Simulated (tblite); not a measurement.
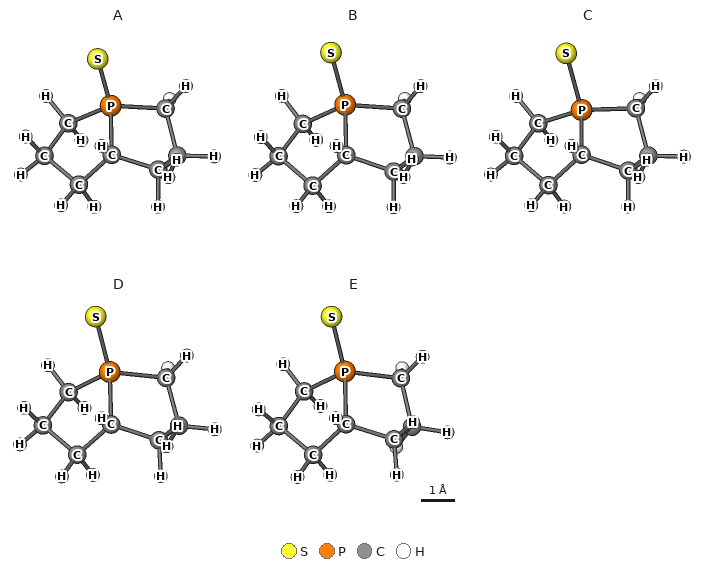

5 geometries from one relaxation of C7H13PS, in shuffled order. The picture is a ball-and-stick view, seen at a tilt.

All numbers below come from tblite, GFN2-xTB geometry optimisation, gas phase. 

### Order the frames from highest to lowest energy.

A, C, B, D, E. They are steps 0, 1, 4, 20, 57, at +2.093 eV, +1.102 eV, +0.185 eV, +0.021 eV relative to the last. The atom that moves furthest after the best rigid fit is the S atom (0.37 Å). By element the largest moves are S 0.37 Å, H 0.30 Å, P 0.14 Å, C 0.07 Å. Near-neighbour distances that change, for instance: P–S 1.702 → 1.936 Å, C–P 1.783 → 1.850 Å, C–C 1.487 → 1.529 Å, C–P 1.829 → 1.867 Å. Bond angles that change, for instance: S–P–C 113.1° → 120.0°, C–C–H 115.5° → 108.8°, C–P–C 114.7° → 108.8°. The energy falls by 2.093 eV in 57 geometry steps.

Run time: the GFN2-xTB geometry optimisation behind this (22 atoms in its input) took 0.53 s of wall time on one thread of Arm Neoverse V1, with a peak memory of 0.18 GiB. The host was shared with other jobs.
